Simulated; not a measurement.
## Geometry relaxation of TaH$_{3}$Cl$_{3}$OF (part 1 of 2)

The run: geometry relaxation of TaH$_{3}$Cl$_{3}$OF. Method and program: RKS PBE-D4/def2-SVP.

The input holds or restrains some coordinates. It belongs to a series of runs on one base structure; here: pulled along the bonds that form and break, towards end A. Figures and captions count atoms from 1; the log counts them from 0 in places.

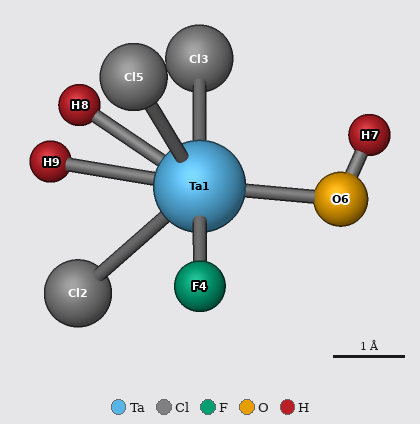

The structure as given in the input (ball-and-stick view, seen at a tilt; atoms are numbered from 1 in the order of the input). Sticks mark near contacts. Bond lengths as drawn: Cl–Ta 2.47 to 2.82 Å, F–Ta 1.93 Å, H–O 1.01 Å, H–Ta 2.10 to 2.37 Å and O–Ta 2.02 Å.

### Input
```yaml
crystal:
  periodic: [false, false, false]
  atoms:
    - { symbol: Ta, position_ang: [0.0, 0.0, 0.0] }
    - { symbol: Cl, position_ang: [2.82, 0.0, 0.0] }
    - { symbol: Cl, position_ang: [0.0, 0.0, 2.47] }
    - { symbol: F, position_ang: [0.0, 0.0, -1.93] }
    - { symbol: Cl, position_ang: [-1.235, 2.139, 0.0] }
    - { symbol: O, position_ang: [-1.01, -1.7493, 0.0] }
    - { symbol: H, position_ang: [-1.6563, -1.7655, 0.776] }
    - { symbol: H, position_ang: [0.6622, 1.6413, 1.1303] }
    - { symbol: H, position_ang: [1.6841, 1.3679, 0.942] }
basis:
  gaussian: { orbitals: def2-SVP }
hamiltonian:
  xc: pbe
  dispersion: d4
relax:
  f_tol: 0.15
  max_steps: 25
  restrain:
    - { distance: [0, 7], at: 3.0, k: 30.0 }
    - { distance: [8, 1], at: 2.57, k: 30.0 }
    - { distance: [0, 1], at: 2.47, k: 30.0 }
    - { distance: [8, 7], at: 0.66, k: 30.0 }
output:
  orbitals: {}
```

Launch command:
```bash
dft run input.yaml --threads 4 --pin off --max-ram 5120MiB --backend cpu --events-out ev --progress --plain --runs-dir out
```

### What the program printed
```
The last accepted step is kept in [file] (removed where the run ends without a failure and the disk answers)
Engine: dft, aarch64-unknown-linux-gnu
Functional definition: PBE
  parameter kappa = 0.804
  parameter beta = 0.06672455060314922
  exchange = pbe_x(kappa = kappa, mu = beta*pi^2/3)
  correlation = pbe_c(beta = beta)
1354 factors; their error is unknown
mean field evaluation 1: about -43891.6485 eV, gradient 7.3e1 eV
mean field evaluation 2: about -43582.3615 eV, gradient 3.2e2 eV
mean field evaluation 4: about -43900.4504 eV, gradient 2.6e1 eV
mean field evaluation 8: about -43902.6338 eV, gradient 4.9e-1 eV
mean field evaluation 16: about -43902.5561 eV, gradient 6.2e-3 eV
mean field -43902.55614256 eV, -1613.3891800177 hartree, gradient 2.0e-5 eV, S^2 0.000000; 0 other end points of the search recorded, 0 dependent functions left out
the calculation of the forces begins
reference -43902.55620565 eV, -1613.3891823362 hartree; 42, 42 occupied and 87, 87 virtual orbitals, 1354 factors
relax step   1: F+E_penalty+E_count = -43902.82779015 eV  Δ(F+E_penalty+E_count) = +0.000e0 eV  max|allowed force component| = 3.118e0 eV/Å  E_restraint = 21.23237665 eV  max|allowed force component, restraints' pulls added| = 2.418e1 eV/Å  Δτ_max = 0.0000 Å  (34 SCF iters, accepted)
  distance Ta 0 - H 7 = 2.1000 Å
  distance H 8 - Cl 1 = 2.0122 Å
  distance Ta 0 - Cl 1 = 2.8200 Å
  distance H 8 - H 7 = 1.0745 Å
these checks for a lower state are left out or cut short: starts, cluster_reference, orbital_swaps, neighbouring_geometries, increment
1354 factors; their error is unknown
mean field evaluation 32: about -43903.1912 eV, gradient 1.9e-5 eV
mean field -43903.19116320 eV, -1613.4125165958 hartree, gradient 1.9e-5 eV, S^2 0.000000; 0 other end points of the search recorded, 0 dependent functions left out
[... from here on the field's lines of each further geometry are left out, up to the last ...]
relax step   2: F+E_penalty+E_count = -43903.44986072 eV  Δ(F+E_penalty+E_count) = -6.221e-1 eV  max|allowed force component| = 2.807e0 eV/Å  E_restraint = 9.12957602 eV  max|allowed force component, restraints' pulls added| = 1.258e1 eV/Å  Δτ_max = 0.1948 Å  (43 SCF iters, accepted)
relax step   3: F+E_penalty+E_count = -43903.77854976 eV  Δ(F+E_penalty+E_count) = -3.287e-1 eV  max|allowed force component| = 3.480e0 eV/Å  E_restraint = 2.19674511 eV  max|allowed force component, restraints' pulls added| = 8.074e0 eV/Å  Δτ_max = 0.1948 Å  (42 SCF iters, accepted)
relax step   4: F+E_penalty+E_count = -43904.46308289 eV  Δ(F+E_penalty+E_count) = -6.845e-1 eV  max|allowed force component| = 3.357e0 eV/Å  E_restraint = 0.27300465 eV  max|allowed force component, restraints' pulls added| = 4.011e0 eV/Å  Δτ_max = 0.1948 Å  (36 SCF iters, accepted)
relax step   5: F+E_penalty+E_count = -43905.22644183 eV  Δ(F+E_penalty+E_count) = -7.634e-1 eV  max|allowed force component| = 1.900e0 eV/Å  E_restraint = 0.07394086 eV  max|allowed force component, restraints' pulls added| = 1.312e0 eV/Å  Δτ_max = 0.1947 Å  (36 SCF iters, accepted)
relax step   6: F+E_penalty+E_count = -43905.40473901 eV  Δ(F+E_penalty+E_count) = -1.783e-1 eV  max|allowed force component| = 1.498e0 eV/Å  E_restraint = 0.12255494 eV  max|allowed force component, restraints' pulls added| = 8.640e-1 eV/Å  Δτ_max = 0.1959 Å  (36 SCF iters, accepted)
relax step   7: F+E_penalty+E_count = -43905.46975814 eV  Δ(F+E_penalty+E_count) = -6.502e-2 eV  max|allowed force component| = 1.403e0 eV/Å  E_restraint = 0.11822668 eV  max|allowed force component, restraints' pulls added| = 8.679e-1 eV/Å  Δτ_max = 0.1313 Å  (36 SCF iters, accepted)
relax step   8: F+E_penalty+E_count = -43905.49939809 eV  Δ(F+E_penalty+E_count) = -2.964e-2 eV  max|allowed force component| = 1.440e0 eV/Å  E_restraint = 0.08426588 eV  max|allowed force component, restraints' pulls added| = 1.820e-1 eV/Å  Δτ_max = 0.2000 Å  (37 SCF iters, accepted)
relax step   9: F+E_penalty+E_count = -43905.51709539 eV  Δ(F+E_penalty+E_count) = -1.770e-2 eV  max|allowed force component| = 1.400e0 eV/Å  E_restraint = 0.08387612 eV  max|allowed force component, restraints' pulls added| = 8.128e-2 eV/Å  Δτ_max = 0.1417 Å  (37 SCF iters, accepted)
relax step  10: F+E_penalty+E_count = -43905.56197151 eV  Δ(F+E_penalty+E_count) = -4.488e-2 eV  max|allowed force component| = 1.207e0 eV/Å  E_restraint = 0.13133000 eV  max|allowed force component, restraints' pulls added| = 1.546e0 eV/Å  Δτ_max = 0.1992 Å  (36 SCF iters, rejected (line search))
relax step  11: F+E_penalty+E_count = -43905.53068087 eV  Δ(F+E_penalty+E_count) = -1.359e-2 eV  max|allowed force component| = 1.317e0 eV/Å  E_restraint = 0.08419213 eV  max|allowed force component, restraints' pulls added| = 1.213e-1 eV/Å  Δτ_max = 0.0965 Å  (32 SCF iters, accepted)
relax step  12: F+E_penalty+E_count = -43905.54433977 eV  Δ(F+E_penalty+E_count) = -1.366e-2 eV  max|allowed force component| = 1.293e0 eV/Å  E_restraint = 0.08790818 eV  max|allowed force component, restraints' pulls added| = 2.834e-1 eV/Å  Δτ_max = 0.0960 Å  (31 SCF iters, accepted)
relax step  13: F+E_penalty+E_count = -43905.55669636 eV  Δ(F+E_penalty+E_count) = -1.236e-2 eV  max|allowed force component| = 1.323e0 eV/Å  E_restraint = 0.09548234 eV  max|allowed force component, restraints' pulls added| = 5.217e-1 eV/Å  Δτ_max = 0.1459 Å  (37 SCF iters, accepted)
relax step  14: F+E_penalty+E_count = -43905.56050366 eV  Δ(F+E_penalty+E_count) = -3.807e-3 eV  max|allowed force component| = 1.430e0 eV/Å  E_restraint = 0.09003943 eV  max|allowed force component, restraints' pulls added| = 4.041e-1 eV/Å  Δτ_max = 0.1999 Å  (37 SCF iters, accepted)
relax step  15: F+E_penalty+E_count = -43905.56467804 eV  Δ(F+E_penalty+E_count) = -4.174e-3 eV  max|allowed force component| = 1.528e0 eV/Å  E_restraint = 0.08361939 eV  max|allowed force component, restraints' pulls added| = 2.232e-1 eV/Å  Δτ_max = 0.0505 Å  (32 SCF iters, accepted)
relax step  16: F+E_penalty+E_count = -43905.57046501 eV  Δ(F+E_penalty+E_count) = -5.787e-3 eV  max|allowed force component| = 1.351e0 eV/Å  E_restraint = 0.08874903 eV  max|allowed force component, restraints' pulls added| = 2.932e-1 eV/Å  Δτ_max = 0.0815 Å  (31 SCF iters, accepted)
the calculation of the forces begins
reference -43905.30116429 eV, -1613.4900577055 hartree; 42, 42 occupied and 87, 87 virtual orbitals, 1354 factors
relax step  17: F+E_penalty+E_count = -43905.56665572 eV  Δ(F+E_penalty+E_count) = +3.809e-3 eV  max|allowed force component| = 1.478e0 eV/Å  E_restraint = 0.08109028 eV  max|allowed force component, restraints' pulls added| = 6.839e-2 eV/Å  Δτ_max = 0.0294 Å  (33 SCF iters, accepted)
  distance Ta 0 - H 7 = 2.9972 Å
  distance H 8 - Cl 1 = 2.5759 Å
  distance Ta 0 - Cl 1 = 2.4365 Å
  distance H 8 - H 7 = 0.7251 Å
1354 factors; their error is unknown
mean field evaluation 160: about -43905.3767 eV, gradient 6.2e-2 eV
```

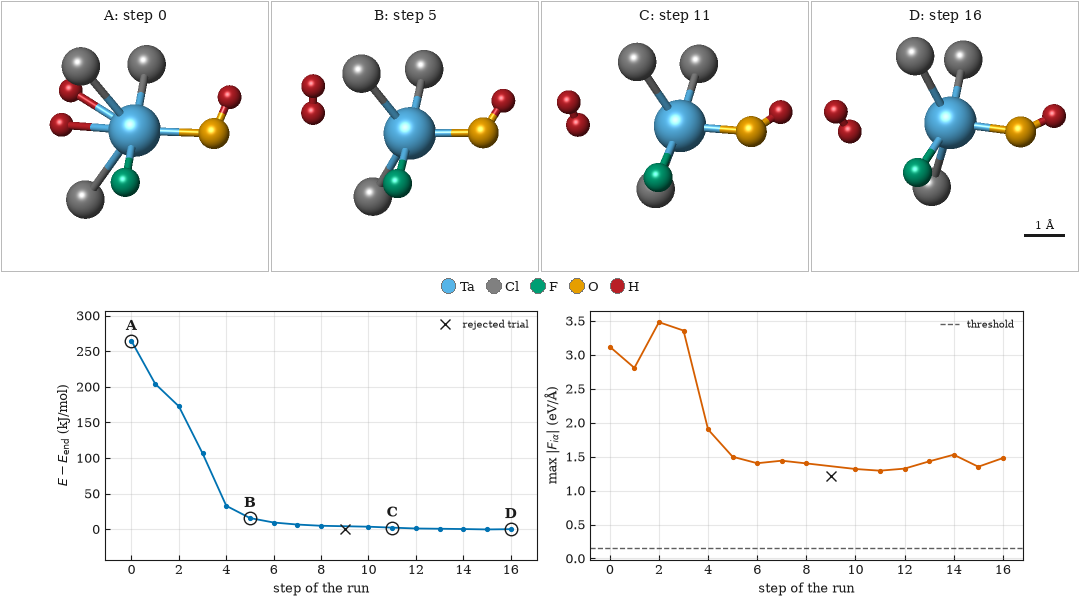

Frames of the restrained relaxation (ball-and-stick view, seen at a tilt) above the curves, on which the letters mark them (the first geometry is step 0 here and step 1 in the log).

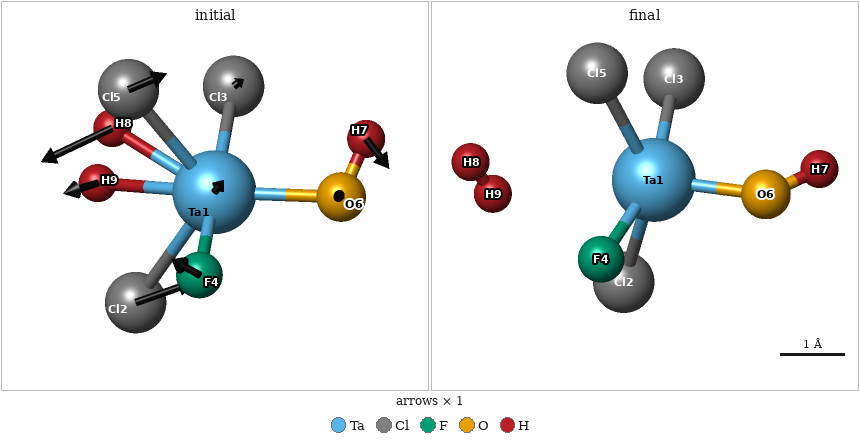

Before (left) and after (right) the restrained relaxation, at one scale (ball-and-stick view, seen at a tilt). The black arrows give the displacements, at true length. Over 16 geometry steps the energy falls by 264.3 kJ/mol. Largest force component: 3.1 eV/Å at the start, 1.5 eV/Å at the end. The line search rejected the trial step at point 9 (counted from 0) and went back. The atom that moves furthest after the best rigid fit is H8 (1.25 Å). Largest moves by element: H 1.25 Å, Cl 0.97 Å, F 0.62 Å, Ta 0.26 Å, O 0.19 Å. Distances before and after: Ta1–H8 2.100 → 2.997 Å, Ta1–H9 2.365 → 2.785 Å, Ta1–Cl2 2.820 → 2.436 Å, H8–H9 1.074 → 0.725 Å. New bonds form: H8–H9 (1.07 → 0.73 Å). Bonds break: Ta1–H8 (2.10 → 3.00 Å). Among the angles that change: Cl2–Ta1–Cl5 120.0° → 145.1°, Ta1–O6–H7 109.5° → 133.6°, Cl3–Ta1–F4 180.0° → 161.3°. (Atoms are counted from 1 in the order of the input.)

```
mean field -43905.30109888 eV, -1613.4900553018 hartree, gradient 2.4e-5 eV, S^2 0.000000; 1 other end points of the search recorded, 0 dependent functions left out
the calculation of the forces begins
reference -43905.30116429 eV, -1613.4900577055 hartree; 42, 42 occupied and 87, 87 virtual orbitals, 1354 factors
Total energy: -43905.56672112 eV, -1613.4998167393 hartree
Atom 0 at    -0.112778    -0.073998     0.205906 Å, force     1.027558    -0.200238     0.102669 eV/Å
Atom 1 at     2.245396    -0.663651     0.372789 Å, force    -0.987707     0.065890    -0.074926 eV/Å
Atom 2 at    -0.201747    -0.191025     2.547561 Å, force     0.022633    -0.012694    -0.010347 eV/Å
Atom 3 at     0.322391     0.495628    -1.545355 Å, force    -0.025903     0.012065    -0.004965 eV/Å
Atom 4 at    -1.656494     1.670631     0.288332 Å, force     0.019053    -0.001865    -0.029028 eV/Å
Atom 5 at    -1.068933    -1.618139    -0.207649 Å, force     0.001866    -0.011545     0.055747 eV/Å
Atom 6 at    -1.512848    -2.299383     0.332550 Å, force     0.016708     0.027534    -0.047769 eV/Å
Atom 7 at     1.417234     2.453524     0.709656 Å, force    -1.106214     1.478426     0.058037 eV/Å
Atom 8 at     1.832778     1.859814     0.684510 Å, force     1.032006    -1.357572    -0.049419 eV/Å
Dipole moment:    -0.394113    -0.378153     0.119580 e Å
```

### Trajectory as extended XYZ (Å, eV, eV/Å), 17 frames, from step=1 to step=17
```
9
Properties=species:S:1:pos:R:3:forces:R:3 step=1 energy=-43902.82779
Ta    0.0000    0.0000    0.0000    1.1390   0.8083   0.5776
Cl    2.8200    0.0000    0.0000   -2.1244  -0.3808  -0.2025
Cl    0.0000    0.0000    2.4700   -0.7264  -1.1448  -0.6155
F     0.0000    0.0000   -1.9300    0.2273  -0.0583   1.4006
Cl   -1.2350    2.1390    0.0000    0.1417  -1.7388  -0.3654
O    -1.0100   -1.7493    0.0000    0.3092   2.7448   1.0536
H    -1.6563   -1.7655    0.7760    0.8260  -0.3149  -0.7744
H     0.6622    1.6413    1.1303    3.1184  -0.4649  -0.8816
H     1.6841    1.3679    0.9420   -2.9109   0.5494  -0.1923
9
Properties=species:S:1:pos:R:3:forces:R:3 step=2 energy=-43903.44986
Ta    0.0374   -0.1092   -0.0672    1.0977   2.0792   2.8068
Cl    2.7769   -0.0725   -0.0493   -2.4516  -0.7205  -0.3956
Cl   -0.0067   -0.0116    2.4599   -0.5965  -1.0682  -1.2353
F     0.0024   -0.0021   -1.9332    0.1198  -0.1318  -0.0483
Cl   -1.2302    2.1165   -0.0037    0.5413  -2.1961  -0.4091
O    -1.0108   -1.7379    0.0041    0.3181   1.5998   0.4198
H    -1.6511   -1.7672    0.7729    0.5831  -0.2064  -0.5258
H     0.7911    1.7640    1.2095    1.6098  -0.2346  -0.6803
H     1.5560    1.4536    0.9954   -1.2217   0.8787   0.0678
9
Properties=species:S:1:pos:R:3:forces:R:3 step=3 energy=-43903.77855
Ta    0.0797   -0.2164   -0.1070    1.2958   3.4799   3.2001
Cl    2.6797   -0.1734   -0.1137   -2.4776  -0.6568  -0.2386
Cl   -0.0173   -0.0344    2.4257   -0.3417  -0.9246  -1.5306
F     0.0027   -0.0064   -1.9440    0.0289  -0.1180  -0.6618
Cl   -1.2118    2.0616   -0.0132    0.7678  -2.3388  -0.4041
O    -1.0077   -1.7289    0.0026   -0.2928  -0.0240   0.1728
H    -1.6425   -1.7695    0.7655    0.3645  -0.2174  -0.3335
H     0.8862    1.9107    1.2954   -1.1376   1.0867   0.3531
H     1.4960    1.5902    1.0769    1.7926  -0.2871  -0.5574
9
Properties=species:S:1:pos:R:3:forces:R:3 step=4 energy=-43904.46308
Ta    0.0834   -0.2326   -0.1045    0.9214   3.3566   2.3098
Cl    2.5636   -0.2484   -0.1453   -1.8886  -0.4755  -0.0866
Cl   -0.0300   -0.0754    2.3651   -0.1422  -0.6546  -1.1544
F     0.0051   -0.0128   -1.9511    0.0118  -0.1801  -0.5369
Cl   -1.1846    1.9674   -0.0310    0.7109  -1.9922  -0.3201
O    -1.0055   -1.7287   -0.0003   -0.5013  -0.5274   0.0332
H    -1.6357   -1.7875    0.7586    0.2518  -0.2235  -0.2349
H     0.9693    2.0685    1.3737   -1.7374   1.6967   0.8496
H     1.4994    1.6827    1.1232    2.3736  -1.0000  -0.8596
```

Time and hardware: the PBE-D4/def2-SVP relaxation behind this (9 atoms in its input) needed 33 s of wall time on 4 threads of Arm Neoverse V2, with a peak memory of 0.2 GiB. The host was shared with other jobs. The program was a development build.
